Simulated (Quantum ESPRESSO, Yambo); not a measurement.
**ZrS2 (1T monolayer): changed settings of a GW run in Yambo**

A base run on ZrS2 (1T monolayer), then changed inputs.

Program: Yambo 5.3.0. Level of theory: PBE and many-body steps on it, plane waves. Results are calculated unless marked as measured.

**1. The starting structure**

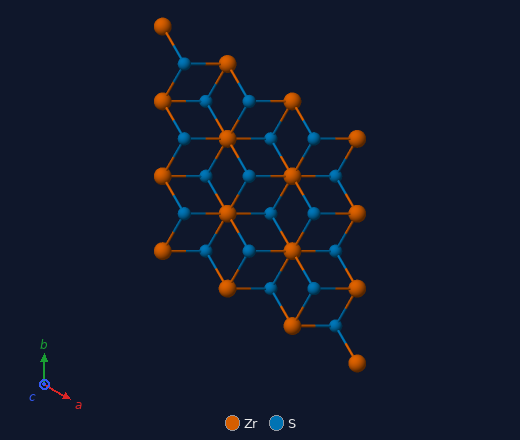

The starting structure, seen from above (zirconium orange, sulfur blue). 3×3×1 cells are drawn. Some periodic images of atoms are drawn too.

The cell holds 3 atoms: 1 Zr and 2 S. Cell: a = 3.686 Å, b = 3.686 Å, c = 16.000 Å, α = 90.0°, β = 90.0°, γ = 120.0°. Vacuum lies along c.

Structure file:

```xyz
3
Lattice="3.6857 0.0000 0.0000 -1.8428 3.1919 0.0000 0.0000 0.0000 16.0000" Properties=species:S:1:pos:R:3
Zr    0.0000    0.0000    8.0000
S     0.0000    2.1279    9.4485
S     1.8428    1.0640    6.5515
```

The structure was relaxed with PBE. The runs that relaxed it are not among those shown.

**2. Base**

This step: Yambo 5.3.0; G0W0 on PBE, plane waves, norm-conserving pseudopotentials.

Now the one-shot GW correction: screening in the RPA, then the self-energy of the levels asked for.

gw2.in

```
HF_and_locXC
gw0
dyson
ppa
em1d
rim_cut
rim_w
RandQpts= 3000000
RandGvec= 100 RL
CUTGeo= "slab z"
RandGvecW= 9 RL
EXXRLvcs= 58 Ry
VXCRLvcs= 232 Ry
Chimod= "HARTREE"
% BndsRnXp
 1 | 181 |
%
NGsBlkXp= 10.5 Ry
% LongDrXp
 1 | 1 | 0 |
%
% GbndRnge
 1 | 181 |
%
DysSolver= "n"
ExtendOut
PPAPntXp= 27.21138 eV
% QPkrange
 1 | 1 | 11 | 14 |
 4 | 4 | 11 | 14 |
%
```

On the command line:

```
OMP_NUM_THREADS=1 mpirun -n 8 yambo -F gw2.in -J gw2 -C gw2 > gw2.log
```

What it wrote:

```text
 Yambo, version 5.3.0

 [02] CORE Variables Setup
 =========================

  [... cell, symmetries and grids as in the set-up ...]

  [02.05] Energies & Occupations
  ==============================

  [X] === General ===
  [X] Electronic Temperature                        :  0.000000  0.000000 [eV K]
  [X] Bosonic    Temperature                        :  0.000000  0.000000 [eV K]
  [X] Finite Temperature mode                       : no
  [X] El. density                                   :  0.12750E+24 [cm-3]
  [X] Fermi Level                                   : -1.601919 [eV]

  [X] === Gaps and Widths ===
  [X] Conduction Band Min                           :  1.195352 [eV]
  [X] Valence Band Max                              :  0.000000 [eV]
  [X] Filled Bands                                  :  12
  [X] Empty Bands                                   :    13   376
  [X] Direct Gap                                    :  1.687925 [eV]
  [X] Direct Gap localized at k                     :  1
  [X] Indirect Gap                                  :  1.195352 [eV]
  [X] Indirect Gap between kpts                     :   1   4
  [X] Last valence band width                       :  1.513109 [eV]
  [X] 1st conduction band width                     :  1.188339 [eV]

 [03] Transferred momenta grid and indexing
 ==========================================

 IBZ Q-points                                      :   7
 BZ  Q-points                                      :   36

 K/Q-points units:
 rlu = crystal or reduced units; cc = cartesian coordinates; iku = interal k-units

 Q [1]          [rlu]:  0.000000  0.000000  0.000000
 Q [2]          [rlu]:  0.29960E-16  0.16667       0.0000
 Q [3]          [rlu]:  0.59919E-16  0.33333       0.0000
 Q [4]          [rlu]: -0.89879E-16 -0.50000       0.0000
 Q [5]          [rlu]:  0.166667  0.166667  0.000000
 Q [6]          [rlu]:  0.166667  0.333333  0.000000
 Q [7]          [rlu]:  0.333333  0.333333  0.000000

 [04] Coloumb potential Random Integration (RIM)
 ===============================================

 Performing RIM of v_slab

  [04.01] RIM initialization
  ==========================

  * Diagonal components only detected *

  8 x (sBL volume)        :  0.043395 [a.u.]
  sBZ random points       :  3000000
  Points outside the sBZ  :  24000829
  RL volume               :  0.195280 [a.u.]
  Integrated volume       :  0.195273 [a.u.]

  [04.02] RIM integrals
  =====================

  Gamma point sphere radius             :  0.040765 [a.u.]
  Points outside the sphere             :  2398884
  [Int_sBZ(q=0) 1/q^2]*(Vol_sBZ)^(-1/3) =:  7.554583
                                 should be <:  7.795600

  Summary of Coulomb integrals for non-metallic bands |Q|[au] RIM/Bare

  Q [1] 0.100000E-4 0.969083 * Q [2] 0.173613 1.030105
  Q [5] 0.300706 1.033098 * Q [3] 0.347225 1.028625
  Q [6] 0.459336 1.018968 * Q [4] 0.520838 1.015230
  Q [7] 0.601412 1.011521
  Non-periodic chartesian directions : none
  Optical renormalization            :  30.23562 [au]
  Polarizability dimension           : length

 [05] Coloumb potential CutOffslab
 =================================

 Cut directionsZ
 Slab Cutoff:Z
 Symmetry test passed : yes

 [WARNING] [Xp] User bands 1-181 break level degeneracy

 [06] Dipoles
 ============

  [06.01] Setup: observables and procedures
  =========================================

  [WARNING] [x,Vnl] slows the Dipoles computation. To neglect it rename the ns.kb_pp file

 [07] Dynamic Dielectric Matrix (PPA)
 ====================================

 [SLK-Inversion]  Pools        :  2
 [SLK-Inversion]  BLACS grid   :  2  2

 [WR./gw2//ndb.pp]---------------------------------------------------------------
  Brillouin Zone Q/K grids (IBZ/BZ)                :    7   36    7   36
  RL vectors                                       :  11833 [WF]
  Coulomb cutoff potential                         : slab z
  Electronic Temperature                           :  0.000000 [K]
  Bosonic    Temperature                           :  0.000000 [K]
[...]
X poles                                          :  100.0000 [o/o]
  RL vectors in the sum                            :  11833
  [r,Vnl] included                                 : yes
  Field direction                                  :  0.707107E-5  0.707107E-5   0.00000
  BZ energy Double Grid                            : no
  BZ energy DbGd points                            : 0
  BZ Q point size factor                           : -1.000000
  X Optical Averaged directions                    : none

 [08] Local Exchange-Correlation + Non-Local Fock
 ================================================

 [VXC] Plane waves :   75723
 [EXS] Plane waves :   9583

 QP @ state[ 1 ] K range:  1  1
 QP @ state[ 1 ] b range:  11  14
 QP @ state[ 2 ] K range:   4   4
 QP @ state[ 2 ] b range:  11  14

 [xc] Functional : Perdew, Burke & Ernzerhof(X)+Perdew, Burke & Ernzerhof(C)
 [xc] LIBXC used to calculate xc functional
  PP Number of Atomic Species                      :  2
  NLCC RL compoments                               :   75723
  PP Number of Atomic Species                      :  2
  NLCC RL compoments                               :   75723

 [xc] E_xc :  -10.43690 [Ha]
      E_xc :  -20.87379 [Ry]

  Local XC kind (lXC) : Perdew, Burke & Ernzerhof(X)+Perdew, Burke & Ernzerhof(C)
  Non-Local XC kind (nlXC) : Hartree-Fock

  Corrections @ K [1] :  [eV]
 <11|nlXC|11> = -15.89580 -0.13181E-17 <11|lXC|11> = -13.53777  0.000000
 <12|nlXC|12> = -15.89580 -0.92997E-17 <12|lXC|12> = -13.53777  0.000000
 <13|nlXC|13> = -8.594984  0.15779E-17 <13|lXC|13> = -13.98419  0.000000
 <14|nlXC|14> = -8.594969  0.29898E-17 <14|lXC|14> = -13.98419 -0.75527E-15

  Corrections @ K [4] :  [eV]
 <11|nlXC|11> = -15.70528  0.53255E-17 <11|lXC|11> = -12.61258  0.18882E-15
 <12|nlXC|12> = -16.08817  0.59087E-17 <12|lXC|12> = -13.17480  0.000000
 <13|nlXC|13> = -8.417988  0.30690E-17 <13|lXC|13> = -12.97713  0.000000
 <14|nlXC|14> = -8.697445 -0.14080E-17 <14|lXC|14> = -15.31655 -0.11801E-16

 [09] Dyson equation: Newton solver
 ==================================

  [09.01] RIM-W interpolation
  ===========================

  [WARNING] RIM-W works only for 2D semiconductors with slab cutoff
  Found compatible q grid: 2D
  q_min[ 1 ]:  0.16667      0.12822E-11   0.0000     [rlu]
   0.166667  0.083333  0.000000 [iku]
  q_min[ 2 ]:  0.29960E-16  0.16667       0.0000     [rlu]
   0.10443E-10  0.16667       0.0000     [iku]
  G-vectors :   9
  G-vectors loaded:   63
  Number of interpolated frequencies:  2

  Evaluating coefficients q = 0
  Evaluating coefficients q = 0

  [09.02] RIM-W integrals
  =======================

  8 x (sBL volume)        :  0.043395 [a.u.]
  sBZ random points       :  3000000
  Points outside the sBZ  :  24000829
  RL volume               :  0.195280 [a.u.]
  Integrated volume       :  0.195273 [a.u.]

  [09.03] RIM integrals
  =====================

  Comparison between head Wc = W - v averages: < Wc > [au] RIM-W/RIM

   < -Wc [Q = 1] > 0.331295E-1 0.419180E-4 * < -Wc [Q = 2] > 0.004785 0.004601
   < -Wc [Q = 3] > 0.863766E-3 0.846643E-3 * < -Wc [Q = 4] > 0.296284E-3 0.293272E-3
   < -Wc [Q = 5] > 0.001255 0.001225 * < -Wc [Q = 6] > 0.415638E-3 0.410825E-3
   < -Wc [Q = 7] > 0.200284E-3 0.198874E-3

  Comparison between head Wc = W - v averages: < Wc > [au] RIM-W/RIM

   < -Wc [G = 1,G`=0] > 0.331295E-1 0.419180E-4 * < -Wc [G = 2,G`=0] >-0.002141 0.000000
   < -Wc [G = 3,G`=0] >-0.002141 0.000000 * < -Wc [G = 4,G`=0] > 0.496250E-4  0.00000
   < -Wc [G = 5,G`=0] > 0.496437E-4  0.00000 * < -Wc [G = 6,G`=0] > 0.116497E-3  0.00000
   < -Wc [G = 7,G`=0] > 0.116464E-3  0.00000 * < -Wc [G = 8,G`=0] >-0.329569E-4  0.00000
   < -Wc [G = 9,G`=0] >-0.329513E-4  0.00000

 [10] G0W0 (W PPA)
 =================

 [  GW  ] Bands range     :    1  181
 [GW/PPA] G damping       :  0.100000 [eV]

 QP @ state[ 1 ] K range:  1  1
 QP @ state[ 1 ] b range:  11  14
 QP @ state[ 2 ] K range:   4   4
 QP @ state[ 2 ] b range:  11  14

  Sc/G bands                                       :    1  181
  Sc/G damping                                     :  0.100000 ev
  Sc bands terminator                              : no
  Sx RL components                                 :   9583

  QP @ state[ 1 ] K range                          :  1  1
  QP @ state[ 1 ] b range                          :  11  14
  QP @ state[ 2 ] K range                          :   4   4
  QP @ state[ 2 ] b range                          :  11  14
  GF energies kind                                 : Perdew, Burke & Ernzerhof(X)+Perdew, Burke & Ernzerhof(C)
  GF WF`s kind                                     : Perdew, Burke & Ernzerhof(X)+Perdew, Burke & Ernzerhof(C)
  Xs energies kind                                 : Perdew, Burke & Ernzerhof(X)+Perdew, Burke & Ernzerhof(C)
  Xs WF`s kind                                     : Perdew, Burke & Ernzerhof(X)+Perdew, Burke & Ernzerhof(C)

 [14] Game Over & Game summary
```

Wall time 5.5 min (8 MPI ranks of Intel Xeon 6975P-C (Granite Rapids), shared host); peak memory 4.8 GiB.

Numbers from this step:

| Property | Result |
| --- | --- |
| G0W0 gap on the points computed | 2.678 eV |
| starting gap on the mesh | 1.195 eV |
| k of the valence top | 0, 0, 0 |
| k of the conduction bottom | 0, -0.5, 0 |
| least direct G0W0 gap on the computed points | 3.357 eV |
| Z at the valence top | 0.7440 |
| Z at the conduction bottom | 0.7557 |

The gap on the mesh goes from 1.20 eV to 2.68 eV, a correction of +1.48 eV.

**3. Field direction**

gw6.in, as its differences from gw2.in of step 2:

```diff
@@ -19,3 +19,3 @@
 % LongDrXp
- 1 | 1 | 0 |
+ 1 | 0 | 0 |
 %
```

On the command line:

```
OMP_NUM_THREADS=1 mpirun -n 8 yambo -F gw6.in -J gw6 -C gw6 > gw6.log
```

What it wrote:

```text
 Yambo, version 5.3.0

 [02] CORE Variables Setup
 =========================

  [... cell, symmetries and grids as in the set-up ...]

  [02.05] Energies & Occupations
  ==============================

  [X] === General ===
  [X] Electronic Temperature                        :  0.000000  0.000000 [eV K]
  [X] Bosonic    Temperature                        :  0.000000  0.000000 [eV K]
  [X] Finite Temperature mode                       : no
  [X] El. density                                   :  0.12750E+24 [cm-3]
  [X] Fermi Level                                   : -1.601919 [eV]

  [X] === Gaps and Widths ===
  [X] Conduction Band Min                           :  1.195352 [eV]
  [X] Valence Band Max                              :  0.000000 [eV]
  [X] Filled Bands                                  :  12
  [X] Empty Bands                                   :    13   376
  [X] Direct Gap                                    :  1.687925 [eV]
  [X] Direct Gap localized at k                     :  1
  [X] Indirect Gap                                  :  1.195352 [eV]
  [X] Indirect Gap between kpts                     :   1   4
  [X] Last valence band width                       :  1.513109 [eV]
  [X] 1st conduction band width                     :  1.188339 [eV]

 [03] Transferred momenta grid and indexing
 ==========================================

 IBZ Q-points                                      :   7
 BZ  Q-points                                      :   36

 K/Q-points units:
 rlu = crystal or reduced units; cc = cartesian coordinates; iku = interal k-units

 Q [1]          [rlu]:  0.000000  0.000000  0.000000
 Q [2]          [rlu]:  0.29960E-16  0.16667       0.0000
 Q [3]          [rlu]:  0.59919E-16  0.33333       0.0000
[...]
RL volume               :  0.195280 [a.u.]
  Integrated volume       :  0.195273 [a.u.]

  [09.03] RIM integrals
  =====================

  Comparison between head Wc = W - v averages: < Wc > [au] RIM-W/RIM

   < -Wc [Q = 1] > 0.331295E-1 0.419180E-4 * < -Wc [Q = 2] > 0.004785 0.004601
   < -Wc [Q = 3] > 0.863766E-3 0.846643E-3 * < -Wc [Q = 4] > 0.296284E-3 0.293272E-3
   < -Wc [Q = 5] > 0.001255 0.001225 * < -Wc [Q = 6] > 0.415638E-3 0.410825E-3
   < -Wc [Q = 7] > 0.200284E-3 0.198874E-3

  Comparison between head Wc = W - v averages: < Wc > [au] RIM-W/RIM

   < -Wc [G = 1,G`=0] > 0.331295E-1 0.419180E-4 * < -Wc [G = 2,G`=0] >-0.002141 0.000000
   < -Wc [G = 3,G`=0] >-0.002141 0.000000 * < -Wc [G = 4,G`=0] > 0.496250E-4  0.00000
   < -Wc [G = 5,G`=0] > 0.496437E-4  0.00000 * < -Wc [G = 6,G`=0] > 0.116497E-3  0.00000
   < -Wc [G = 7,G`=0] > 0.116464E-3  0.00000 * < -Wc [G = 8,G`=0] >-0.329569E-4  0.00000
   < -Wc [G = 9,G`=0] >-0.329513E-4  0.00000

 [10] G0W0 (W PPA)
 =================

 [  GW  ] Bands range     :    1  181
 [GW/PPA] G damping       :  0.100000 [eV]

 QP @ state[ 1 ] K range:  1  1
 QP @ state[ 1 ] b range:  11  14
 QP @ state[ 2 ] K range:   4   4
 QP @ state[ 2 ] b range:  11  14

  Sc/G bands                                       :    1  181
  Sc/G damping                                     :  0.100000 ev
  Sc bands terminator                              : no
  Sx RL components                                 :   9583

  QP @ state[ 1 ] K range                          :  1  1
  QP @ state[ 1 ] b range                          :  11  14
  QP @ state[ 2 ] K range                          :   4   4
  QP @ state[ 2 ] b range                          :  11  14
  GF energies kind                                 : Perdew, Burke & Ernzerhof(X)+Perdew, Burke & Ernzerhof(C)
  GF WF`s kind                                     : Perdew, Burke & Ernzerhof(X)+Perdew, Burke & Ernzerhof(C)
  Xs energies kind                                 : Perdew, Burke & Ernzerhof(X)+Perdew, Burke & Ernzerhof(C)
  Xs WF`s kind                                     : Perdew, Burke & Ernzerhof(X)+Perdew, Burke & Ernzerhof(C)

 [14] Game Over & Game summary
```

The job ended after 4.5 min (8 MPI ranks; peak memory 4.9 GiB).

This step gave:

| Property | Result |
| --- | --- |
| G0W0 gap on the points computed | 2.678 eV |
| starting gap on the mesh | 1.195 eV |
| k of the valence top | 0, 0, 0 |
| k of the conduction bottom | 0, -0.5, 0 |
| least direct G0W0 gap on the computed points | 3.357 eV |
| Z at the valence top | 0.7440 |
| Z at the conduction bottom | 0.7557 |

Against G0W0 in Yambo (6×6×1 mesh, 181 bands, screening to 142.9 eV, Godby-Needs plasmon pole), the gap moves by +0.000 eV.

(Continued in part 2 of 2.)

[Paths, hosts, dates, memory and timing lines, banners, echoed tables and standing remarks are left out of the program output.]

[Logs are printed without paths, hosts, clocks, repeated set-up lines and the standing remarks that a program may print on its own settings, such as how far it seeks lower states.]

[Runs of the session that timed out or met a known fault of the program may be left out.]

[Hosts, paths, dates, database ids (printed as entryN), source tags and the programs' standing remarks are cut or masked in the printed files.]

[This study's Quantum ESPRESSO runs used version 7.5.]
